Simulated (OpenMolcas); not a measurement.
# SiNH3F− (SMILES N[SiH-]F) at FNO-MP2/def2-SVP (Cholesky decomposition, virtual fraction 0.6)

Aim: the energy difference between two shapes of SiNH3F− at FNO-MP2/def2-SVP (Cholesky decomposition, virtual fraction 0.6), from 2 runs. 

Program for the calculation: OpenMolcas 26.06.

7 further runs of the same task are left out: 7 set aside as unsound or not needed.

### Step 1. The structure to begin with

The species is SiNH3F− (6 atoms), meant as a singlet with charge -1. As SMILES, `N[SiH-]F`. The coordinates come from a GFN2-xTB relaxation. This is one conformer, not always the lowest.

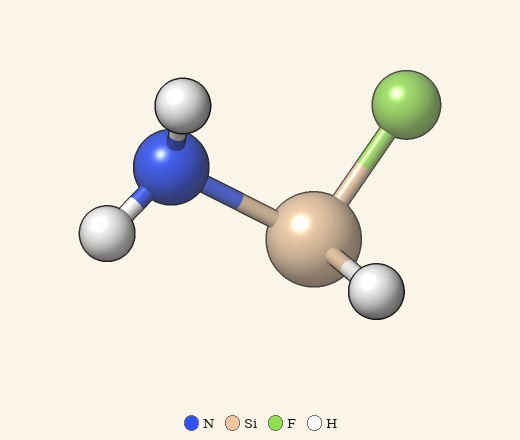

Viewed from a chosen angle; nitrogen blue, silicon light orange, fluorine green, hydrogen white.

### Step 2. The energy at FNO-MP2/def2-SVP (Cholesky decomposition, virtual fraction 0.6)

job.input

```
* FH3NSi FNO-MP2
>>> EXPORT MOLCAS_PRINT=2

&GATEWAY
 XBAS
 N.def2-SVP
 Si.def2-SVP
 F.def2-SVP
 H.def2-SVP
 End of Basis
 ZMAT
 N1
 Si2 1 1.786114
 F3 2 1.718744 1 97.35671
 H4 1 1.014212 2 111.26174 3 -166.81136
 H5 1 1.021486 4 107.09902 2 -126.79726
 H6 2 1.559796 3 93.08138 1 -103.38432
 End of ZMAT

&SEWARD
 Low

&SCF
 Charge
 -1
 PrOrbitals
 0

&MBPT2
 FNOMP2
 0.6
 DoMP2
 Frozen
 7
```

Run with:

```sh
$ export MOLCAS_MEM=1860
$ pymolcas job.input > job.log
```

The program printed:

```text
--- Start Module: gateway ---
[...]
--- Stop Module: gateway /rc=_RC_ALL_IS_WELL_ ---
[...]
      Basis functions           61
[...]
--- Start Module: scf ---
[...]
       Convergence after  15 Iterations
[...]
::    Total SCF energy                               -444.3831938730
[...]
      Total spin, S                                     0.0000000000
[...]
      Total electronic charge=   34.000000
      Total            charge=   -1.000000
[...]
      Dipole Moment (debye):
      Origin of the operator (angstrom)=    0.4998    0.0375    1.3972
                   X=  4.8323E-01               Y=  9.4987E-01               Z= -2.4461E+00           Total=  2.6682E+00
      Center of Charge (angstrom)
[...]
--- Stop Module: scf /rc=_RC_ALL_IS_WELL_ ---
[...]
--- Start Module: mbpt2 ---
[...]
WARNING!
Default frozen orbitals as non valence orbitals is overwritten by user input.
Default values:   4
[...]
       Reference weight ( Cref**2 )         =        0.89007
::    Total MBPT2 energy                             -444.8041629508
[...]
--- Stop Module: mbpt2 /rc=_RC_ALL_IS_WELL_ ---
[...]
```

Wall time 3.3 s (1 thread of Arm Neoverse V1, shared host).

### Step 3. The distorted shape, same level

job.inp

```
&gateway
xbas
N.def2-SVP
Si.def2-SVP
F.def2-SVP
H.def2-SVP
End of Basis
zmat
N1
Si2 1 1.864099
F3 2 1.86463 1 95.35383
H4 1 0.733722 2 100.61863 3 -167.62165
H5 1 0.942102 4 121.24879 2 -117.71217
H6 2 1.754815 1 98.34307 4 -73.21946
End of ZMAT
&seward
low
&scf
charge=-1
prorbitals=0
&mbpt2
fnomp2=0.6
domp2
frozen=7
```

Run with:

```sh
$ export MOLCAS_MEM=1860
$ pymolcas job.inp > job.log
```

The program printed:

```text
--- Start Module: gateway ---
[...]
--- Stop Module: gateway /rc=_RC_ALL_IS_WELL_ ---
[...]
      Basis functions           61
[...]
--- Start Module: scf ---
[...]
       Convergence after  15 Iterations
[...]
::    Total SCF energy                               -444.2326250853
[...]
      Total spin, S                                     0.0000000000
[...]
      Total electronic charge=   34.000000
      Total            charge=   -1.000000
[...]
      Dipole Moment (debye):
      Origin of the operator (angstrom)=    0.5488    0.0388    1.4467
                   X= -1.8491E-01               Y=  3.0222E-02               Z= -2.0140E+00           Total=  2.0227E+00
      Center of Charge (angstrom)
[...]
--- Stop Module: scf /rc=_RC_ALL_IS_WELL_ ---
[...]
--- Start Module: mbpt2 ---
[...]
WARNING!
Default frozen orbitals as non valence orbitals is overwritten by user input.
Default values:   4
[...]
       Reference weight ( Cref**2 )         =        0.89175
::    Total MBPT2 energy                             -444.6505414923
[...]
--- Stop Module: mbpt2 /rc=_RC_ALL_IS_WELL_ ---
[...]
```

Run time: 3.3 s. Hardware: 1 thread of Arm Neoverse V1, shared host.

### Step 4. What came out

Level: FNO-MP2/def2-SVP (Cholesky decomposition, virtual fraction 0.6), 7 core orbitals frozen.

| quantity | value |
| --- | --- |
| first shape: total energy | -444.80416 Eh |
| first shape: HOMO energy (Hartree–Fock orbitals) | -1.41 eV |
| first shape: LUMO energy (Hartree–Fock orbitals) | 9.52 eV |
| first shape: HOMO–LUMO gap (to an unbound level, set by the basis) | 10.93 eV |
| first shape: correlation energy (7 core orbitals frozen) | -421.0 mEh |
| distorted shape: total energy | -444.65054 Eh |
| distorted shape: HOMO energy (Hartree–Fock orbitals) | -2.20 eV |
| distorted shape: LUMO energy (Hartree–Fock orbitals) | 9.26 eV |
| distorted shape: HOMO–LUMO gap (to an unbound level, set by the basis) | 11.46 eV |
| distorted shape: correlation energy (7 core orbitals frozen) | -417.9 mEh |
| energy change with the atoms displaced | 4.180 eV |

**Reading.** With the atoms displaced the energy rises by 4.18 eV (403 kJ/mol). The first shape isn't relaxed at this level, so the change isn't measured from a minimum. Mulliken charges (first shape) of the mean-field density run from -0.61 on F3 to +0.42 on Si2; they depend strongly on the basis. Mulliken charges (distorted shape) of the mean-field density run from -0.66 on F3 to +0.47 on Si2.
